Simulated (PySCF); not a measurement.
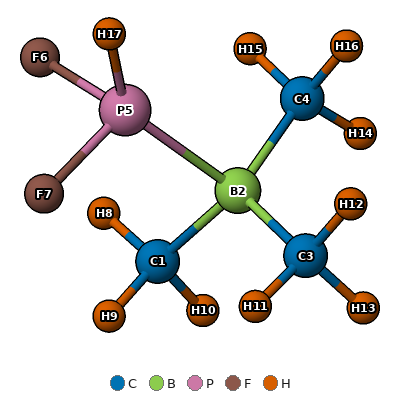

Structure of C₃H₁₀BF₂P, SMILES C[B-](C)(C)[PH+](F)F.

Kohn-Sham orbital energies near the frontier, CAM-B3LYP/def2-SVPD with PySCF 2.14.0, at a GFN2-xTB geometry (no frequency check), isolated molecule; empty levels in grey, levels within 0.03 eV side by side.

Where do the frontier orbitals lie?

Answer. HOMO at −9.65 eV, LUMO at −0.22 eV, 9.43 eV apart.

List the levels with the atoms that carry most of them (a dash for levels above zero or within 0.03 eV of another, where shares mean little).

Answer.
| orbital | energy (eV) | Löwdin shares |
| --- | --- | --- |
| LUMO+1 | −0.05 | P5 40 %, H17 22 %, B2 10 % |
| LUMO | −0.22 | P5 43 %, F6/F7 13 % each |
| HOMO | −9.65 | B2 24 %, C4/C3 24 % each |
| HOMO−1 | −9.70 | C1 31 %, B2 23 %, C3/C4 11 % each |
| HOMO−2 | −9.99 | P5 24 %, B2 13 %, C4/C3 11 % each |

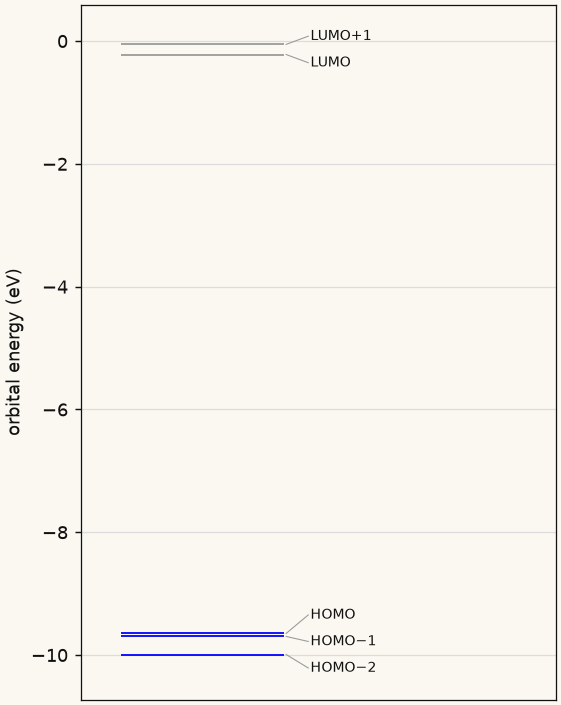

Known limits of this run: the tight-binding geometry is rougher than a DFT one and adds to the error; empty levels above zero depend strongly on the basis.

Timing: the TDDFT CAM-B3LYP/def2-SVPD run behind this (17 atoms in its input) took 61 s of wall time on one thread of Intel Xeon Platinum 8259CL, with a peak memory of 1.1 GiB. The host was shared with other jobs, which can slow a run.
